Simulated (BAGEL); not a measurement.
# C2H3AlFN (SMILES [CH3][Al]([F])[C]#N): HF/3-21G (density fitting with qzvpp-jkfit)

Aim: the energy change on altering one bond length of C2H3AlFN at HF/3-21G (density fitting with qzvpp-jkfit), from 2 runs. 

The calculation is run with BAGEL 1.2.2.

6 further runs of the same task are left out: 5 that didn't finish, 1 set aside as unsound or not needed.

### 1 The system as given

C2H3AlFN: 8 atoms, total charge 0, spin state singlet. As SMILES, `[CH3][Al]([F])[C]#N`. Geometry: relaxed at PBE0-D4/def2-TZVP.

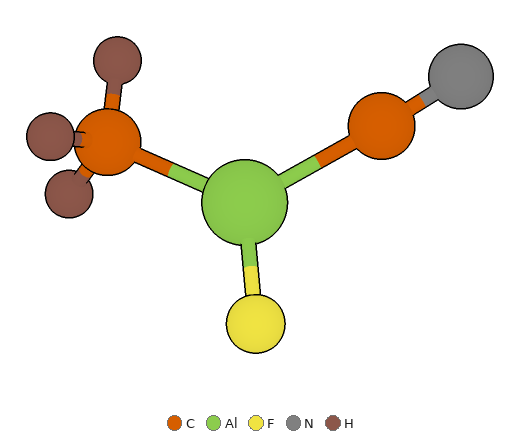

Viewed from a chosen angle; carbon orange, aluminium green, fluorine yellow, nitrogen grey, hydrogen brown.

### 2 A single-point energy at HF/3-21G (density fitting with qzvpp-jkfit)

Contents of input.json:

```json
{ "bagel" : [

{
  "title" : "molecule",
  "basis" : "3-21g",
  "df_basis" : "qzvpp-jkfit",
  "angstrom" : "true",
  "geometry" : [
    { "atom" : "C", "xyz" : [      -0.796200,      -0.780200,       0.685800 ] },
    { "atom" : "Al", "xyz" : [       0.733700,       0.022200,      -0.157100 ] },
    { "atom" : "F", "xyz" : [       2.249400,      -0.595500,      -0.030200 ] },
    { "atom" : "C", "xyz" : [       0.623900,       1.626000,      -1.228300 ] },
    { "atom" : "N", "xyz" : [       0.500000,       2.584900,      -1.857400 ] },
    { "atom" : "H", "xyz" : [      -0.942000,      -1.805200,       0.332600 ] },
    { "atom" : "H", "xyz" : [      -0.659200,      -0.835500,       1.769600 ] },
    { "atom" : "H", "xyz" : [      -1.709600,      -0.216500,       0.485000 ] }
  ]
},

{ "title" : "hf" },

{ "title" : "print", "file" : "orbitals.molden", "orbitals" : "true" }

]}
```

The run is started by

```bash
$ BAGEL_NUM_THREADS=1 BAGEL input.json > input.out
```

Standard output:

```text
* using 1 threads per process

  ===============================================================
  ===============================================================

  *** Geometry ***

  { "atom" : "C", "xyz" : [     -1.504600,     -1.474364,      1.295974 ] },
  { "atom" : "Al", "xyz" : [      1.386492,      0.041952,     -0.296876 ] },
  { "atom" : "F", "xyz" : [      4.250750,     -1.125332,     -0.057070 ] },
  { "atom" : "C", "xyz" : [      1.179000,      3.072695,     -2.321151 ] },
  { "atom" : "N", "xyz" : [      0.944863,      4.884753,     -3.509977 ] },
  { "atom" : "H", "xyz" : [     -1.780122,     -3.411334,      0.628523 ] },
  { "atom" : "H", "xyz" : [     -1.245707,     -1.578866,      3.344059 ] },
  { "atom" : "H", "xyz" : [     -3.230676,     -0.409126,      0.916517 ] },

  Number of auxiliary basis functions:      486

  Since a DF basis is specified, we compute 2- and 3-index integrals:
    o Being stored without compression. Storage requirement is 0.012 GB

  Number of basis functions:       55
  Number of electrons      :       44

    * METHOD: MOLECULE                             0.16

  *** RHF ***

  === Nuclear Repulsion ===
   179.4633632610

      * DIIS with orbital gradients will be used.

  === RHF iteration (3-21g) ===
      0       -470.60576461          0.02850924           0.04
      1       -470.71573522          0.02098049           0.04
      2       -470.80110831          0.00317300           0.04
      3       -470.80356546          0.00136927           0.04
      4       -470.80405062          0.00021110           0.04
      5       -470.80407273          0.00008020           0.04
      6       -470.80407613          0.00003609           0.04
      7       -470.80407722          0.00001706           0.04
      8       -470.80407746          0.00001090           0.04
      9       -470.80407754          0.00000650           0.04
     10       -470.80407757          0.00000275           0.04
     11       -470.80407758          0.00000080           0.04
     12       -470.80407758          0.00000027           0.04
     13       -470.80407758          0.00000010           0.04
     14       -470.80407758          0.00000005           0.04
     15       -470.80407758          0.00000004           0.04
     16       -470.80407758          0.00000002           0.04
     17       -470.80407758          0.00000001           0.04
     18       -470.80407758          0.00000001           0.04
    * SCF iteration converged.

    * Permanent dipole moment:
           (    0.732997,     0.944429,    -0.785296) a.u.

    * METHOD: HF                                   0.93

    * METHOD: PRINT                                0.01

  ===============================================================
```

Run time: 1.3 s. Hardware: 1 thread of Arm Neoverse V2, shared host; peak memory 0.088 GiB.

### 3 The distorted shape

Contents of input.json:

```json
{ "bagel" : [

{
  "title" : "molecule",
  "basis" : "3-21g",
  "df_basis" : "qzvpp-jkfit",
  "angstrom" : true,
  "geometry" : [
    { "atom" : "C", "xyz" : [   -0.779731,   -1.020749,    0.846466 ] },
    { "atom" : "Al", "xyz" : [    0.750169,   -0.218349,    0.003566 ] },
    { "atom" : "F", "xyz" : [    2.265869,   -0.836049,    0.130466 ] },
    { "atom" : "C", "xyz" : [    0.623900,    1.626000,   -1.228300 ] },
    { "atom" : "N", "xyz" : [    0.500000,    2.584900,   -1.857400 ] },
    { "atom" : "H", "xyz" : [   -0.925531,   -2.045749,    0.493266 ] },
    { "atom" : "H", "xyz" : [   -0.642731,   -1.076049,    1.930266 ] },
    { "atom" : "H", "xyz" : [   -1.693131,   -0.457049,    0.645666 ] }
  ]
},
{ "title" : "hf" },
{ "title" : "print", "file" : "orbitals.molden", "orbitals" : true }

]}
```

The run is started by

```bash
$ BAGEL_NUM_THREADS=1 BAGEL input.json > input.out
```

Standard output:

```text
* using 1 threads per process

  ===============================================================
  ===============================================================

  *** Geometry ***

  { "atom" : "C", "xyz" : [     -1.473478,     -1.928936,      1.599589 ] },
  { "atom" : "Al", "xyz" : [      1.417614,     -0.412620,      0.006739 ] },
  { "atom" : "F", "xyz" : [      4.281872,     -1.579904,      0.246545 ] },
  { "atom" : "C", "xyz" : [      1.179000,      3.072695,     -2.321151 ] },
  { "atom" : "N", "xyz" : [      0.944863,      4.884753,     -3.509977 ] },
  { "atom" : "H", "xyz" : [     -1.749000,     -3.865905,      0.932138 ] },
  { "atom" : "H", "xyz" : [     -1.214586,     -2.033438,      3.647674 ] },
  { "atom" : "H", "xyz" : [     -3.199554,     -0.863697,      1.220132 ] },

  Number of auxiliary basis functions:      486

  Since a DF basis is specified, we compute 2- and 3-index integrals:
    o Being stored without compression. Storage requirement is 0.012 GB

  Number of basis functions:       55
  Number of electrons      :       44

    * METHOD: MOLECULE                             0.17

  *** RHF ***

  === Nuclear Repulsion ===
   173.1291897298

      * DIIS with orbital gradients will be used.

  === RHF iteration (3-21g) ===
      0       -470.56940473          0.02967959           0.04
      1       -470.68090455          0.02282606           0.04
      2       -470.78275067          0.00326024           0.04
      3       -470.78554540          0.00142873           0.04
      4       -470.78610632          0.00022650           0.04
      5       -470.78613240          0.00007520           0.04
      6       -470.78613526          0.00002822           0.04
      7       -470.78613580          0.00001106           0.04
      8       -470.78613587          0.00000737           0.04
      9       -470.78613590          0.00000448           0.04
     10       -470.78613591          0.00000231           0.04
     11       -470.78613592          0.00000084           0.04
     12       -470.78613592          0.00000030           0.04
     13       -470.78613592          0.00000010           0.04
     14       -470.78613592          0.00000005           0.04
     15       -470.78613592          0.00000004           0.04
     16       -470.78613592          0.00000001           0.04
     17       -470.78613592          0.00000001           0.04
    * SCF iteration converged.

    * Permanent dipole moment:
           (    0.747456,     1.401044,    -1.099133) a.u.

    * METHOD: HF                                   0.90

    * METHOD: PRINT                                0.01

  ===============================================================
```

Wall time 1.2 s (1 thread of Arm Neoverse V2, shared host); peak memory 0.087 GiB.

### 4 Outcome

At HF/3-21G (density fitting with qzvpp-jkfit):

```
                                                          quantity          value
                                         first shape: total energy  -470.80408 Eh
                                        first shape: dipole moment         3.64 D
                                          first shape: HOMO energy      -12.58 eV
                                          first shape: LUMO energy        1.36 eV
                                        first shape: HOMO–LUMO gap       13.94 eV
                                     distorted shape: total energy  -470.78614 Eh
                                    distorted shape: dipole moment         4.91 D
                                      distorted shape: HOMO energy      -12.38 eV
                                      distorted shape: LUMO energy        1.22 eV
                                    distorted shape: HOMO–LUMO gap       13.59 eV
energy change with the Al2–C4 bond stretched from 1.932 to 2.221 Å       0.488 eV
```

With the Al2–C4 bond stretched from 1.932 to 2.221 Å the energy rises by 0.49 eV (11.3 kcal/mol). The first shape isn't relaxed at this level, so the change isn't measured from a minimum.
